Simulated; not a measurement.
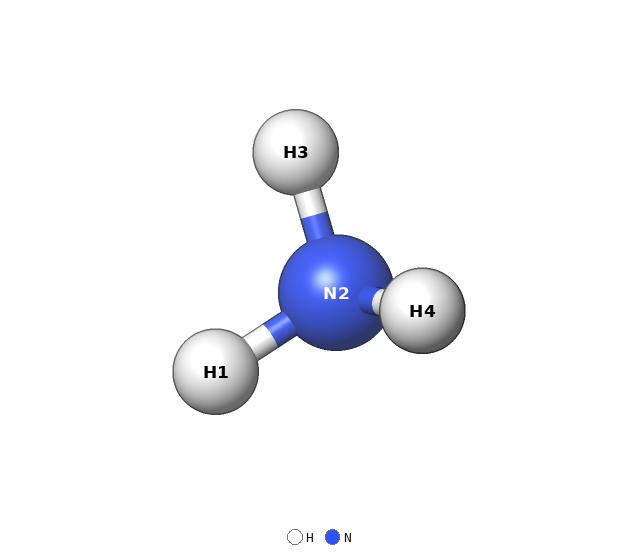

Numbered structure. Computed geometry: PBE0-D4/def2-TZVP optimisation.

Estimate the angles H1–N2–H3.

| angle | degrees |
| --- | --- |
| H1–N2–H3 | 107.0 |

Timing: the PBE0-D4/def2-TZVP relaxation behind this (4 atoms in its input) needed 0.6 s of wall time on 8 threads of Arm Neoverse V2. The host was shared with other jobs. The program was a development build.
